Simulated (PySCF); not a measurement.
# Run report: C2H3F2, geometry relaxation

System: C2H3F2, multiplicity 2, SMILES [CH2]C(F)F.
Method: PBE0-D3(BJ)/def2-SVP geometry optimisation, gas phase (PySCF 2.14.0).

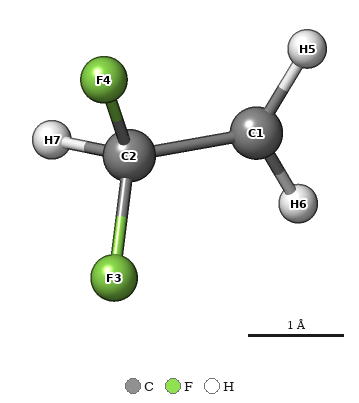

Figure 1. The structure as given in the input (ball-and-stick view, seen at a tilt; atoms are numbered from 1 in the order of the input). Bond lengths as drawn: C–C 1.47 Å, C–F 1.36 to 1.37 Å and C–H 1.07 to 1.11 Å.

**Input**
```
{"job": {"xc": "PBE0", "basis": "def2-SVP", "d3": "d3bj", "grid": 1, "kind": "geom"}, "charge": 0, "multiplicity": 2}
C      0.649502    -0.405456     0.058463
C     -0.701832     0.157247     0.138676
F     -1.569150    -0.667975     0.799593
F     -0.726623     1.343171     0.795277
H      1.494594     0.216893     0.269185
H      0.766376    -1.445755    -0.165663
H     -1.163347     0.335749    -0.858448
```

The first line tells a small driver script what to run in PySCF; the rest is the geometry in Å.

Command:
```bash
OMP_NUM_THREADS=1 python <driver script> task.json out
```

**The program's output**
```
step   0  E = -277.13949052  max force = 0.020888
step   1  E = -277.14053686  max force = 0.010193
step   2  E = -277.14073630  max force = 0.001484
step   3  E = -277.14077381  max force = 0.000411
step   4  E = -277.14077857  max force = 0.000292
optimisation converged
```

**Trajectory as extended XYZ (Å, eV, eV/Å), 5 frames, from step=0 to step=4**
```
7
Properties=species:S:1:pos:R:3:forces:R:3 step=0 energy=-7541.34966
C     0.6495   -0.4055    0.0585   -0.4820   0.1848   0.2590
C    -0.7018    0.1573    0.1387   -1.0741   0.2900   0.0698
F    -1.5692   -0.6680    0.7996    0.3543  -0.0885  -0.1357
F    -0.7266    1.3432    0.7953    0.3037  -0.0423  -0.0793
H     1.4946    0.2169    0.2692    0.6334   0.4312   0.0976
H     0.7664   -1.4458   -0.1657    0.1161  -0.7314  -0.2223
H    -1.1634    0.3357   -0.8585    0.1488  -0.0438   0.0109
7
Properties=species:S:1:pos:R:3:forces:R:3 step=1 energy=-7541.37813
C     0.6129   -0.4198   -0.0343    0.0018  -0.0240  -0.0862
C    -0.7300    0.1686    0.1916    0.5242  -0.1664   0.2840
F    -1.3895   -0.5469    1.1432   -0.1270   0.0807  -0.0521
F    -0.5919    1.4364    0.6368   -0.1935   0.0665  -0.0343
H     1.5046    0.1921    0.1217   -0.0503  -0.0324  -0.0135
H     0.7053   -1.4726   -0.3098   -0.0193   0.0387  -0.0123
H    -1.3607    0.1775   -0.7132   -0.1359   0.0369  -0.0856
7
Properties=species:S:1:pos:R:3:forces:R:3 step=2 energy=-7541.38356
C     0.6211   -0.4212   -0.0347   -0.0763   0.0643   0.0660
C    -0.7189    0.1664    0.2031   -0.0424  -0.0219  -0.0415
F    -1.4012   -0.5418    1.1436    0.0525   0.0007   0.0288
F    -0.6164    1.4429    0.6349    0.0586  -0.0349   0.0274
H     1.5156    0.1854    0.1133    0.0008   0.0089  -0.0057
H     0.7060   -1.4708   -0.3207   -0.0219   0.0122  -0.0154
H    -1.3554    0.1744   -0.7034    0.0288  -0.0293  -0.0596
7
Properties=species:S:1:pos:R:3:forces:R:3 step=3 energy=-7541.38458
C     0.6192   -0.4174   -0.0328    0.0010  -0.0100   0.0211
C    -0.7203    0.1648    0.2028   -0.0080   0.0073  -0.0047
F    -1.3970   -0.5446    1.1463    0.0083  -0.0004  -0.0032
F    -0.6152    1.4397    0.6377    0.0010   0.0007   0.0007
H     1.5139    0.1890    0.1138   -0.0053   0.0116  -0.0015
H     0.7028   -1.4655   -0.3238   -0.0026  -0.0002  -0.0168
H    -1.3526    0.1694   -0.7080    0.0055  -0.0090   0.0043
7
Properties=species:S:1:pos:R:3:forces:R:3 step=4 energy=-7541.38471
C     0.6193   -0.4166   -0.0319    0.0150  -0.0007   0.0149
C    -0.7206    0.1633    0.2038   -0.0082  -0.0019  -0.0045
F    -1.3953   -0.5471    1.1475   -0.0031   0.0002   0.0011
F    -0.6171    1.4385    0.6386   -0.0047  -0.0030  -0.0039
H     1.5110    0.1944    0.1148    0.0041  -0.0009  -0.0033
H     0.7053   -1.4629   -0.3291    0.0010   0.0063  -0.0118
H    -1.3519    0.1657   -0.7076   -0.0042  -0.0001   0.0074
```

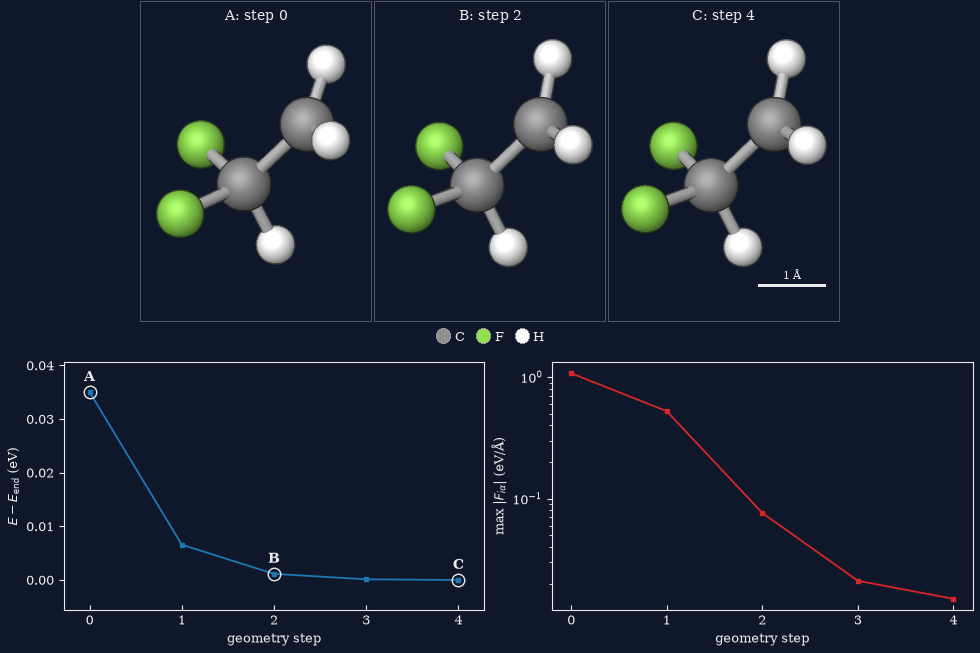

Figure 2. Frames of the relaxation (ball-and-stick view, seen at a tilt) above the curves, on which the letters mark them (steps are counted from 0).

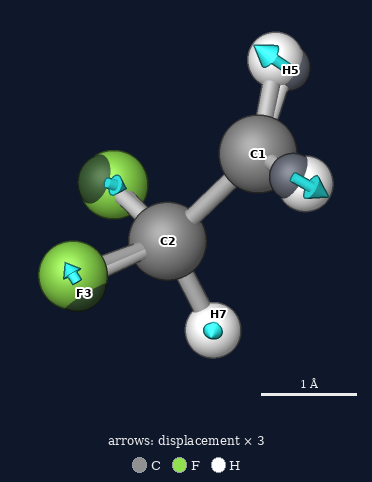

Figure 3. Start (faint) and end (solid) with the displacements as teal arrows, magnified 3 times (ball-and-stick view, seen at a tilt). The two geometries are laid on each other by the best rigid fit. Over 4 geometry steps the energy falls by 0.035 eV. Largest force component: 1.1 eV/Å at the start, 0.015 eV/Å at the end. The largest moves after the best rigid fit, 0.16 Å, are those of H5 and H6. Largest moves by element: H 0.16 Å, F 0.09 Å, C 0.02 Å. Among the contacts that change: C1–H5 1.070 → 1.091 Å, C1–C2 1.466 → 1.479 Å, C2–F3 1.367 → 1.360 Å, C2–F4 1.356 → 1.351 Å. (Atoms are counted from 1 in the order of the input.)

**Key numbers**

| quantity | value |
| --- | --- |
| outcome | converged |
| total energy | −277.140779 hartree |
| ⟨S²⟩ | 0.754 |
| dipole moment | 2.03 D |
| point group | C1 |
| hardware | 1 CPU thread, shared host |
| wall time | 10 s |
| peak memory | 0.37 GiB |

Hardware: one thread of Arm Neoverse V1. The machine was shared with other jobs.
